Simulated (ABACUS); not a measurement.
# NaLaMnMoO6: band-structure run

NaLaMnMoO6 (Cm, 10 atoms in the cell), set up with Kohn-Sham DFT of a periodic cell, HLE16, SSSP 1.3 efficiency PBE (ABACUS 3.10.1).

The structure was built on a prototype by a generator; it need not be a known phase.

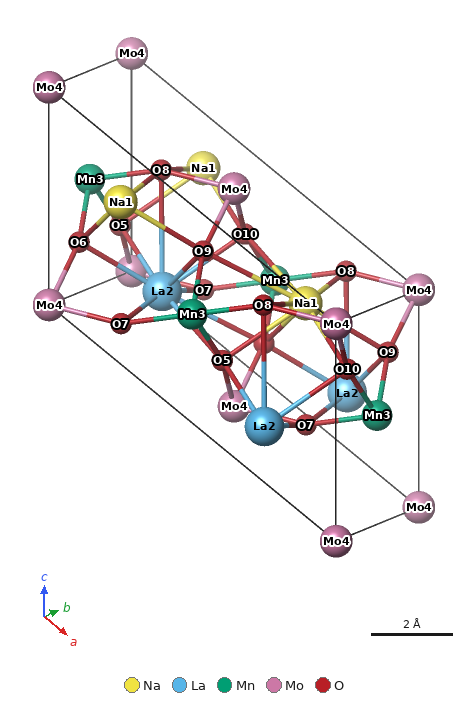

*The structure (ball-and-stick view of the cell 2 times as large as that of the calculation, set on its symmetry axes, seen slightly off an axis; atoms are numbered from 1 in the order of the input).*

The input:
```
INPUT_PARAMETERS
suffix              NaLaMnMoO6
calculation         scf
basis_type          pw
pseudo_dir          ./
symmetry            1
dft_functional      GGA_XC_HLE16
ecutwfc             55
pseudo_rcut         10
nspin               2
nbands              61
ks_solver           dav
smearing_method     fd
smearing_sigma      0.00367493
scf_thr             1e-08
scf_nmax            100
mixing_type         broyden
mixing_beta         0.4
cal_force           1
cal_stress          1
ecutrho             440
out_chg             1
out_pot             2
out_elf             0
kpar                4
```

File STRU:
```
ATOMIC_SPECIES
Na 22.9898 na_pbe_v1.5.uspp.F.UPF
La 138.9055 La.paw.z_11.atompaw.wentzcovitch.v1.2.upf
Mn 54.9380 mn_pbe_v1.5.uspp.F.UPF
Mo 95.9500 Mo_ONCV_PBE-1.0.oncvpsp.upf
O 15.9990 O.pbe-n-kjpaw_psl.0.1.UPF

LATTICE_CONSTANT
1.8897261246

LATTICE_VECTORS
4.7224200000 -2.7368800000 0.0020400000
4.7224200000 2.7368800000 0.0020400000
-3.1779600000 0.0000000000 4.4700000000

ATOMIC_POSITIONS
Direct

Na
0.0
1
0.2502100000 0.2502100000 0.7445900000 1 1 1 mag 0

La
0.0
1
0.7511700000 0.7511700000 0.2570700000 1 1 1 mag 0

Mn
0.0
1
0.4991800000 0.4991800000 0.4991700000 1 1 1 mag 4

Mo
0.0
1
0.0011000000 0.0011000000 0.0011400000 1 1 1 mag 1

O
0.0
6
0.2850300000 0.7810600000 0.2852000000 1 1 1 mag 0
0.7810600000 0.2850300000 0.2852000000 1 1 1 mag 0
0.2518700000 0.2518700000 0.1877500000 1 1 1 mag 0
0.7477700000 0.7477700000 0.8112400000 1 1 1 mag 0
0.2188300000 0.7140700000 0.7152500000 1 1 1 mag 0
0.7140700000 0.2188300000 0.7152500000 1 1 1 mag 0
```

File KPT:
```
K_POINTS
0
Gamma
4 4 4 0 0 0
```

Run on 4 threads of Intel Xeon @ 2.90GHz (Ice Lake), 176 GiB of memory available, shared host.

Launched with:
```bash
OMP_NUM_THREADS=1 mpirun -np 4 abacus > log
```

What the program printed:
```
ABACUS v3.10.1

               Atomic-orbital Based Ab-initio Computation at UStc

 ------------------------------------------------------------------------------------

 READING GENERAL INFORMATION
                           global_out_dir = OUT.NaLaMnMoO6/
                           global_in_card = INPUT
                               pseudo_dir = ./
                              orbital_dir =
                                    DSIZE = 4
                                    GSIZE = 1

 READING UNITCELL INFORMATION
                                    ntype = 5
                  lattice constant (Bohr) = 1.88973
              lattice constant (Angstrom) = 1

 READING ATOM TYPE 1
                               atom label = Na
                      L=0, number of zeta = 1
                      L=1, number of zeta = 1
                      L=2, number of zeta = 1
             number of atom for this type = 1
               magnetization of element 1 = 0

 READING ATOM TYPE 2
                               atom label = La
                      L=0, number of zeta = 1
                      L=1, number of zeta = 1
                      L=2, number of zeta = 1
             number of atom for this type = 1
               magnetization of element 2 = 0

 READING ATOM TYPE 3
                               atom label = Mn
                      L=0, number of zeta = 1
                      L=1, number of zeta = 1
                      L=2, number of zeta = 1
             number of atom for this type = 1
               magnetization of element 3 = 4

 READING ATOM TYPE 4
                               atom label = Mo
                      L=0, number of zeta = 1
                      L=1, number of zeta = 1
                      L=2, number of zeta = 1
             number of atom for this type = 1
               magnetization of element 4 = 1

 READING ATOM TYPE 5
                               atom label = O
                      L=0, number of zeta = 1
                      L=1, number of zeta = 1
                      L=2, number of zeta = 1
             number of atom for this type = 6
               magnetization of element 5 = 0

                        TOTAL ATOM NUMBER = 10
DIRECT COORDINATES
    atom                   x                   y                   z     mag                  vx                  vy                  vz
taud_Na1            0.2502100000        0.2502100000        0.7445900000  0.0000        0.0000000000        0.0000000000        0.0000000000
taud_La1            0.7511700000        0.7511700000        0.2570700000  0.0000        0.0000000000        0.0000000000        0.0000000000
taud_Mn1            0.4991800000        0.4991800000        0.4991700000  4.0000        0.0000000000        0.0000000000        0.0000000000
taud_Mo1            0.0011000000        0.0011000000        0.0011400000  1.0000        0.0000000000        0.0000000000        0.0000000000
taud_O1            0.2850300000        0.7810600000        0.2852000000  0.0000        0.0000000000        0.0000000000        0.0000000000
taud_O2            0.7810600000        0.2850300000        0.2852000000  0.0000        0.0000000000        0.0000000000        0.0000000000
taud_O3            0.2518700000        0.2518700000        0.1877500000  0.0000        0.0000000000        0.0000000000        0.0000000000
taud_O4            0.7477700000        0.7477700000        0.8112400000  0.0000        0.0000000000        0.0000000000        0.0000000000
taud_O5            0.2188300000        0.7140700000        0.7152500000  0.0000        0.0000000000        0.0000000000        0.0000000000
taud_O6            0.7140700000        0.2188300000        0.7152500000  0.0000        0.0000000000        0.0000000000        0.0000000000

                          Volume (Bohr^3) = 779.988
                             Volume (A^3) = 115.582

 Lattice vectors: (Cartesian coordinate: in unit of a_0)
             +4.72242            -2.73688            +0.00204
             +4.72242            +2.73688            +0.00204
             -3.17796                  +0               +4.47
 Reciprocal vectors: (Cartesian coordinate: in unit of 2 pi/a_0)
            +0.105845            -0.18269          +0.0752511
            +0.105845            +0.18269          +0.0752511
         -9.66106e-05                  -0           +0.223645
 The esolver type has been set to : ksdft_pw

                PAO radial cut off (Bohr) = 10

 Read in pseudopotential file is na_pbe_v1.5.uspp.F.UPF
                     pseudopotential type = US
          exchange-correlation functional = PBE
                 nonlocal core correction = 0
                        valence electrons = 9
                                     lmax = 2
                           number of zeta = 3
                     number of projectors = 5
                           L of projector = 0
                           L of projector = 0
                           L of projector = 1
                           L of projector = 1
                           L of projector = 2
 XC functional updated to : GGA_XC_HLE16
          exchange-correlation functional = GGA_XC_HLE16
 !!!!!!!!!!!!!!!!!!!!!!!!!!!!!!!!!!!!!!!!!!!!!!!!!!!!!!!!!
                         NOTICE
 !!!!!!!!!!!!!!!!!!!!!!!!!!!!!!!!!!!!!!!!!!!!!!!!!!!!!!!!!

 PAW POTENTIAL IS NOT SUPPORTED
 CHECK IN FILE : OUT.NaLaMnMoO6/warning.log

 !!!!!!!!!!!!!!!!!!!!!!!!!!!!!!!!!!!!!!!!!!!!!!!!!!!!!!!!!
                         NOTICE
 !!!!!!!!!!!!!!!!!!!!!!!!!!!!!!!!!!!!!!!!!!!!!!!!!!!!!!!!!
 Check in file : OUT.NaLaMnMoO6/warning.log
```

File warning.log:
```
dft_functional readin is: GGA_XC_HLE16
 dft_functional in pseudopot file is: PBE
 Please make sure this is what you need
 Pseudopot_upf::read_pseudo_upf201_header  warning : PAW POTENTIAL IS NOT SUPPORTED
```

Outcome:

- outcome: refused by the program
- space group (tolerance 0.01 Å): Cm (8)
- electrons treated: 85

The program refused the input: “PAW POTENTIAL IS NOT SUPPORTED”

The HLE16 band structure behind this (10 atoms in its input) lasted 0.32 s of wall time on 4 MPI ranks of Intel Xeon Platinum 8375C (Ice Lake). The machine was shared, so the time is rough.
